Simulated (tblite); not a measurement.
# SiH$_{4}$S: geometry relaxation

The run: geometry relaxation of SiH$_{4}$S. Method and program: GFN2-xTB geometry optimisation, gas phase (tblite 0.8.0).

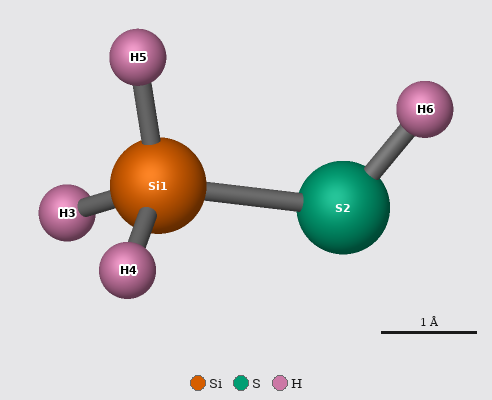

*The starting structure (ball-and-stick view, seen at a tilt; atoms are numbered from 1 in the order of the input).*

Bond lengths as drawn: H–S 1.40 Å, H–Si 1.46 to 1.47 Å and S–Si 2.08 Å.

### The input
```
{"job": {"xc": "GFN2-xTB", "basis": "xTB", "kind": "relax"}, "charge": 0, "multiplicity": 1}
Si    -0.559200    -0.011300    -0.012800
S      1.378200    -0.757600     0.016900
H     -1.396600    -0.794000    -0.934300
H     -1.206700    -0.052200     1.303800
H     -0.566800     1.388500    -0.412400
H      2.363600     0.234700    -0.047600
```

The first line tells a small driver script what to run in tblite; the rest is the geometry in Å.

Hardware: 1 CPU thread, shared host.

Run as:
```bash
OMP_NUM_THREADS=1 python <driver script> task.json out
```

### What the program printed
```
step      E/eV     max force
  0    -191.26517    2.085
  1    -191.36593    0.917
  2    -191.40097    0.534
  3    -191.41572    0.526
  4    -191.44509    0.698
  5    -191.46536    0.651
  6    -191.48183    0.524
  7    -191.49635    0.362
  8    -191.50246    0.272
  9    -191.50595    0.179
 10    -191.50758    0.115
 11    -191.50894    0.147
 12    -191.51107    0.189
 13    -191.51337    0.216
 14    -191.51493    0.146
 15    -191.51550    0.056
 16    -191.51571    0.058
 17    -191.51594    0.058
 18    -191.51636    0.075
 19    -191.51680    0.080
 20    -191.51706    0.047
 21    -191.51715    0.029
 22    -191.51723    0.036
 23    -191.51736    0.045
 24    -191.51758    0.055
 25    -191.51783    0.060
 26    -191.51801    0.043
 27    -191.51813    0.037
 28    -191.51827    0.048
 29    -191.51864    0.084
 30    -191.52014    0.113
 31    -191.48983    1.006
 32    -191.52137    0.134
 33    -191.52238    0.131
 34    -191.49602    0.718
 35    -191.52296    0.088
 36    -191.52542    0.152
 37    -191.52670    0.313
 38    -191.52814    0.167
 39    -191.52914    0.107
 40    -191.53031    0.100
 41    -191.53159    0.127
 42    -191.53330    0.125
 43    -191.53467    0.109
 44    -191.53372    0.266
 45    -191.53542    0.056
 46    -191.53554    0.013
 47    -191.53557    0.014
 48    -191.53561    0.015
 49    -191.53563    0.014
 50    -191.53565    0.009
 51    -191.53566    0.008
 52    -191.53567    0.008
 53    -191.53568    0.011
 54    -191.53569    0.012
 55    -191.53570    0.007
 56    -191.53570    0.003
```

### Trajectory as extended XYZ (Å, eV, eV/Å), 12 frames, from step=0 to step=56
```
6
Properties=species:S:1:pos:R:3:forces:R:3 step=0 energy=-191.26517
Si   -0.5592   -0.0113   -0.0128   -1.6430   0.9000  -0.0100
S     1.3782   -0.7576    0.0169    2.0720  -0.2350  -0.0280
H    -1.3966   -0.7940   -0.9343    0.3950   0.0090   0.1120
H    -1.2067   -0.0522    1.3038    0.2700  -0.1430  -0.0300
H    -0.5668    1.3885   -0.4124    0.1900  -0.0010  -0.0950
H     2.3636    0.2347   -0.0476   -1.2840  -0.5290   0.0510
6
Properties=species:S:1:pos:R:3:forces:R:3 step=5 energy=-191.46536
Si   -0.5984    0.0379   -0.0095    0.4150  -0.1830   0.0280
S     1.4357   -0.8244    0.0157   -0.6320   0.1570  -0.0150
H    -1.3412   -0.8092   -0.9390    0.1270   0.0740   0.0340
H    -1.1682   -0.0780    1.3350    0.1650   0.0290  -0.0990
H    -0.5265    1.4333   -0.4441    0.1180  -0.1860   0.0380
H     2.2110    0.2484   -0.0444   -0.1920   0.1100   0.0140
6
Properties=species:S:1:pos:R:3:forces:R:3 step=10 energy=-191.50758
Si   -0.5756    0.0376   -0.0060   -0.0620  -0.0620  -0.0100
S     1.3870   -0.8335    0.0119    0.0440  -0.0640  -0.0130
H    -1.2996   -0.8042   -0.9386   -0.0830  -0.0160  -0.0780
H    -1.1233   -0.0817    1.3359    0.0120   0.0550   0.0650
H    -0.4849    1.4199   -0.4504    0.0840  -0.0220   0.0140
H     2.1088    0.2698   -0.0392    0.0050   0.1090   0.0220
6
Properties=species:S:1:pos:R:3:forces:R:3 step=15 energy=-191.51550
Si   -0.5873    0.0124   -0.0089    0.0560  -0.0050  -0.0020
S     1.3914   -0.8342    0.0039    0.0210   0.0160  -0.0190
H    -1.3204   -0.8035   -0.9627   -0.0380   0.0110   0.0390
H    -1.1045   -0.0601    1.3511   -0.0230  -0.0170  -0.0220
H    -0.4414    1.3939   -0.4427    0.0060   0.0020  -0.0190
H     2.0746    0.2993   -0.0270   -0.0220  -0.0060   0.0240
6
Properties=species:S:1:pos:R:3:forces:R:3 step=20 energy=-191.51706
Si   -0.5760    0.0081   -0.0107   -0.0440   0.0160  -0.0030
S     1.4018   -0.8352   -0.0062   -0.0150  -0.0110  -0.0180
H    -1.3388   -0.7983   -0.9492    0.0070  -0.0060   0.0110
H    -1.1094   -0.0634    1.3433    0.0190  -0.0080  -0.0010
H    -0.4312    1.3887   -0.4492    0.0110  -0.0070  -0.0110
H     2.0661    0.3080   -0.0143    0.0230   0.0160   0.0220
6
Properties=species:S:1:pos:R:3:forces:R:3 step=25 energy=-191.51783
Si   -0.5827    0.0107   -0.0132    0.0480  -0.0130  -0.0020
S     1.3979   -0.8309   -0.0214    0.0140   0.0380  -0.0170
H    -1.3476   -0.8024   -0.9418   -0.0090  -0.0110  -0.0130
H    -1.1029   -0.0676    1.3443    0.0020   0.0140   0.0180
H    -0.4209    1.3859   -0.4588   -0.0250   0.0200  -0.0070
H     2.0688    0.3123    0.0047   -0.0290  -0.0480   0.0210
6
Properties=species:S:1:pos:R:3:forces:R:3 step=30 energy=-191.52014
Si   -0.5753    0.0148   -0.0232   -0.1120   0.0140  -0.0050
S     1.3998   -0.8239   -0.0867   -0.0050  -0.0910  -0.0250
H    -1.3711   -0.8142   -0.9174    0.0590   0.0410   0.0180
H    -1.0759   -0.0648    1.3476    0.0620   0.0530  -0.0650
H    -0.4235    1.3888   -0.4922   -0.0520  -0.0700   0.0430
H     2.0585    0.3073    0.0856    0.0480   0.0540   0.0330
6
Properties=species:S:1:pos:R:3:forces:R:3 step=35 energy=-191.52296
Si   -0.5755    0.0146   -0.0273   -0.0850   0.0130  -0.0010
S     1.3996   -0.8244   -0.1120    0.0130  -0.0120  -0.0130
H    -1.3725   -0.8183   -0.9147    0.0420   0.0270   0.0180
H    -1.0593   -0.0538    1.3497    0.0540   0.0360  -0.0600
H    -0.4364    1.3882   -0.4993   -0.0390  -0.0530   0.0320
H     2.0566    0.3017    0.1173    0.0160  -0.0110   0.0240
6
Properties=species:S:1:pos:R:3:forces:R:3 step=40 energy=-191.53031
Si   -0.5805    0.0253   -0.0443    0.0530  -0.0200  -0.0160
S     1.3943   -0.8053   -0.2123    0.0450   0.0860   0.0220
H    -1.3654   -0.8418   -0.9002   -0.0470  -0.0300   0.0020
H    -0.9854   -0.0093    1.3533   -0.0040  -0.0210   0.0340
H    -0.5173    1.3942   -0.5289    0.0170   0.0570  -0.0320
H     2.0667    0.2447    0.2461   -0.0620  -0.0730  -0.0090
6
Properties=species:S:1:pos:R:3:forces:R:3 step=45 energy=-191.53542
Si   -0.5732    0.0401   -0.0750   -0.0160   0.0160  -0.0130
S     1.4089   -0.7451   -0.3288    0.0170   0.0370   0.0380
H    -1.3925   -0.8742   -0.8502    0.0100   0.0240   0.0030
H    -0.8898    0.0168    1.3479    0.0120  -0.0010  -0.0080
H    -0.5718    1.4055   -0.5897   -0.0120  -0.0410   0.0070
H     2.0307    0.1649    0.4095   -0.0110  -0.0360  -0.0270
6
Properties=species:S:1:pos:R:3:forces:R:3 step=50 energy=-191.53565
Si   -0.5736    0.0418   -0.0761   -0.0040  -0.0030   0.0080
S     1.4090   -0.7413   -0.3310    0.0020  -0.0020   0.0020
H    -1.3906   -0.8737   -0.8504   -0.0020   0.0070  -0.0040
H    -0.8842    0.0197    1.3475    0.0050  -0.0040   0.0020
H    -0.5825    1.4047   -0.5910   -0.0020   0.0000  -0.0090
H     2.0344    0.1569    0.4147    0.0010   0.0020   0.0010
6
Properties=species:S:1:pos:R:3:forces:R:3 step=56 energy=-191.53570
Si   -0.5738    0.0412   -0.0747    0.0000   0.0010  -0.0030
S     1.4090   -0.7423   -0.3285    0.0000  -0.0010   0.0020
H    -1.3921   -0.8703   -0.8522   -0.0010   0.0000   0.0000
H    -0.8830    0.0174    1.3491    0.0020   0.0000  -0.0010
H    -0.5819    1.4029   -0.5936    0.0000   0.0000   0.0010
H     2.0342    0.1591    0.4137    0.0000   0.0010   0.0000
```

### Key numbers

```csv
quantity,value
outcome,converged
total energy,−191.5357 eV
peak memory,0.18 GiB
```

Timing: the GFN2-xTB geometry optimisation behind this (6 atoms in its input) took 0.22 s on one thread of Intel Xeon at 2.6 GHz. The machine was shared, so the time is rough.
